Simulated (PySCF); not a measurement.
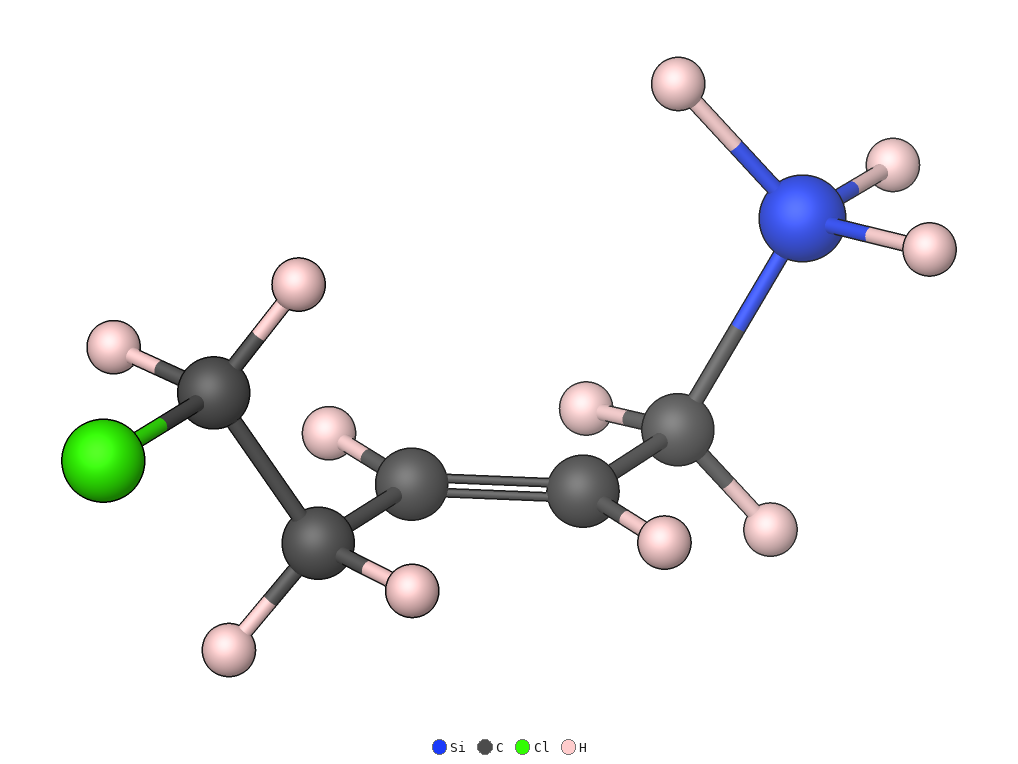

A ball-and-stick model of a molecule.

The geometry was computed by an optimisation with GFN2-xTB. No frequency run is at hand to confirm it as a minimum.

Identify the structure.

Formula C5H11ClSi. As SMILES it reads `[SiH3]C/C=C/CCCl`. It has no ring. Among its groups: alkene, C–Cl bond, Si–H bond. The point group is C1. Coordination: 1 Si tetrahedral; 3 C tetrahedral; 2 C trigonal planar.

The parts below concern this one geometry. Atoms keep their numbers from picture to picture.

**Shape**

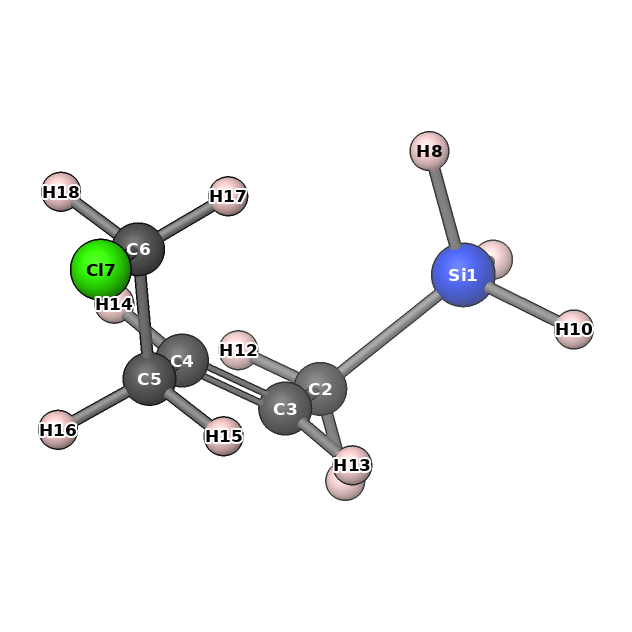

C4 lies behind C5. The molecule seen a little off the C5–C4 bond, C5 in front. Atoms fade into the background with distance from the viewer. No frequency run is at hand to confirm it as a minimum.

What is the torsion angle C6–C5–C4–C3? The sign is positive where the front bond must turn clockwise to cover the back bond.

122°, anticlinal.

**Polarisability**

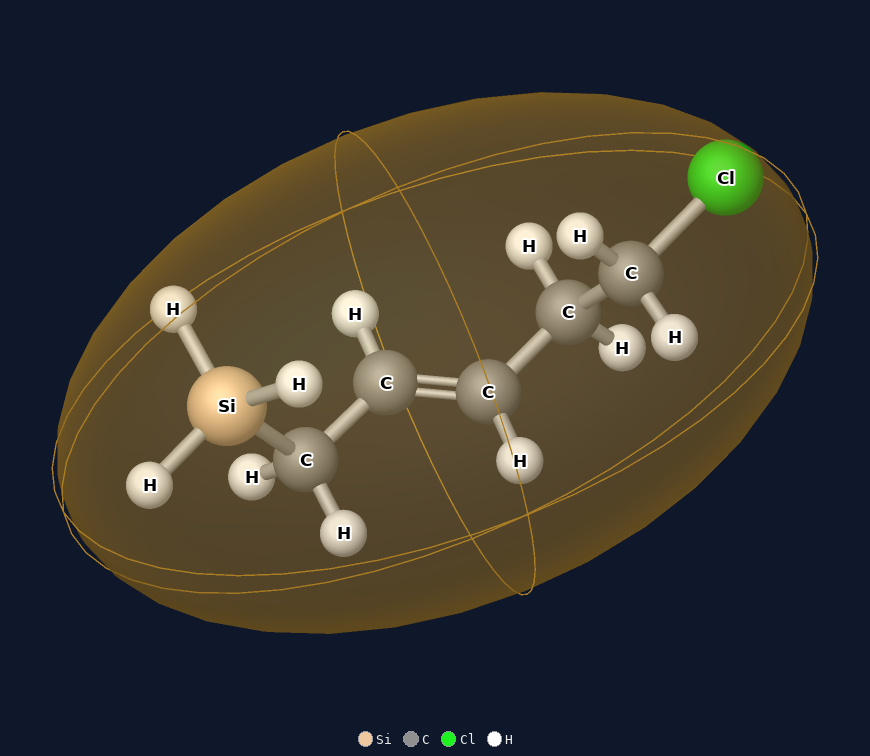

The ellipsoid shows the static dipole polarisability: its half-axes are proportional to the principal values. No frequency run is at hand to confirm it as a minimum. Level of theory: PBE0/def2-SVPD (PySCF 2.14.0).

How large and how anisotropic is the polarisability?

Principal values 87.4, 89.4, 144.3 bohr³; mean 107.0 bohr³ (15.86 Å³); anisotropy 55.9 bohr³, so the longest axis is 1.65 times the shortest.

**Quadrupole coupling**

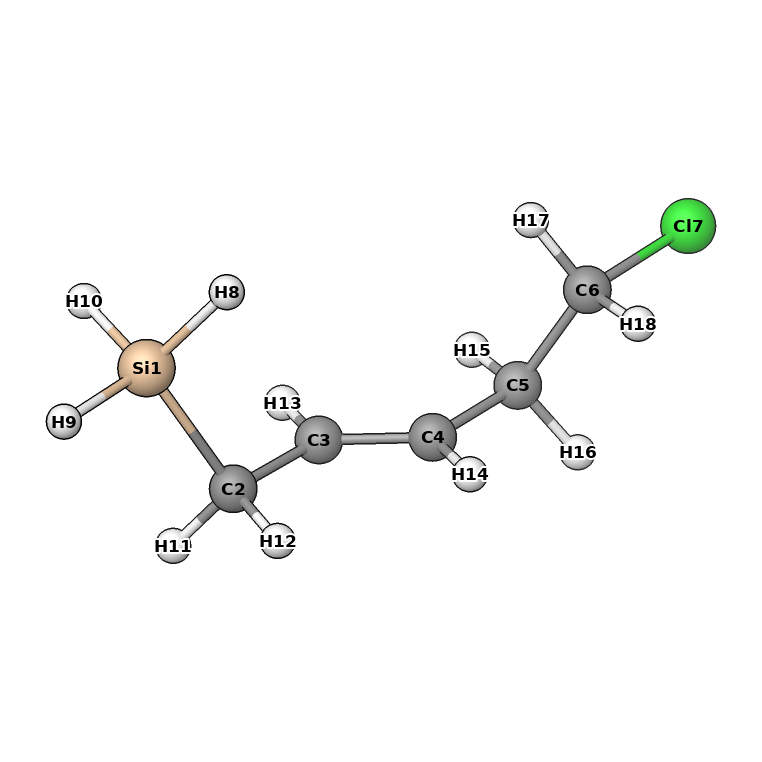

No frequency run is at hand to confirm it as a minimum. Electric field gradients from the ground-state density, PBE0/pcSseg-1 (PySCF 2.14.0), non-relativistic apart from any core potentials.

Give the largest field-gradient component, the quadrupole coupling constant and the asymmetry for 35Cl at Cl7 (Q = −81.7 mb), 2H at H8 (Q = 2.86 mb), 2H at H9 (Q = 2.86 mb), 2H at H10 (Q = 2.86 mb), 2H at H11 (Q = 2.86 mb).

```csv
atom,V_zz (a.u.),e²qQ/h (MHz),η
Cl7,3.894,−74.8,0.01
H8,0.163,0.110,0.01
H9,0.163,0.109,0.01
H10,0.163,0.109,0.02
H11,0.311,0.209,0.04
```

**NMR shielding**

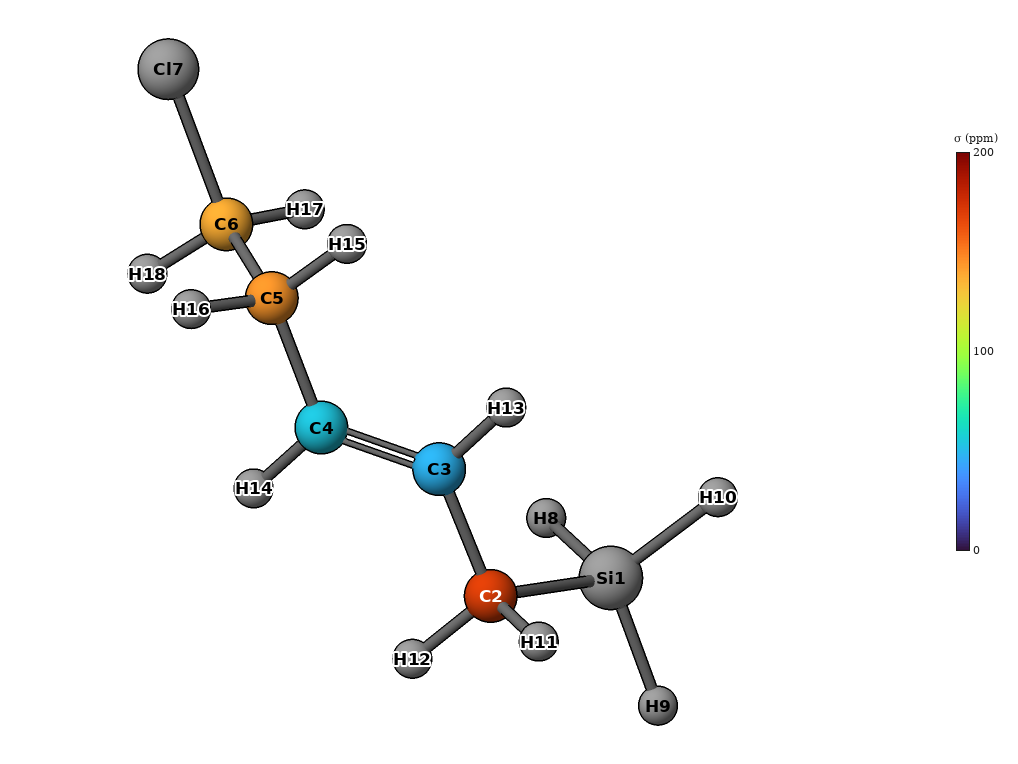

Atoms are coloured by their isotropic NMR shieldings (C only, the others grey). No frequency run is at hand to confirm it as a minimum. Level of theory: GIAO PBE0/pcSseg-1 NMR shielding, non-relativistic, gas phase (PySCF 2.14.0).

Give the isotropic NMR shieldings of the C atoms atom by atom.

```tsv
atom	σ (ppm)
C2	168.0
C3	48.1
C4	54.6
C5	143.3
C6	137.2
```

**Charges**

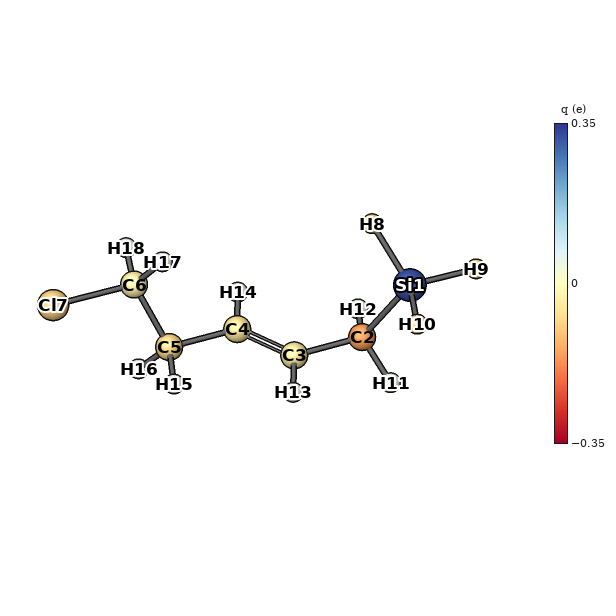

Atoms are coloured by their Hirshfeld charges. No frequency run is at hand to confirm it as a minimum. Properties computed with PBE0/pcSseg-1, gas phase (PySCF 2.14.0).

Which atom carries the highest charge (most positive or least negative)?

Si1 (0.32 e).

And the lowest?

C2 (−0.15 e).

Give the Hirshfeld charges atom by atom.

```tsv
atom	value (e)
Si1	0.32
C2	−0.15
C3	−0.04
C4	−0.05
C5	−0.08
C6	−0.03
Cl7	−0.09
H8	−0.08
H9	−0.08
H10	−0.08
H11	0.05
H12	0.05
H13	0.04
H14	0.04
H15	0.04
H16	0.04
H17	0.05
H18	0.05
```

The geometry is semi-empirical. Around Si such bond lengths and angles can be off by a tenth of an ångström or more and by several degrees, and values that hang on the shape move with them.

Wall-clock times with 18 atoms in the input: PBE0/pcSseg-1 NMR shielding, 29 s; TDDFT PBE0/def2-SVPD, 45 s. They ran on one thread of Arm Neoverse V2. This isn't a like-for-like benchmark. The hosts were shared, so the times are rough.
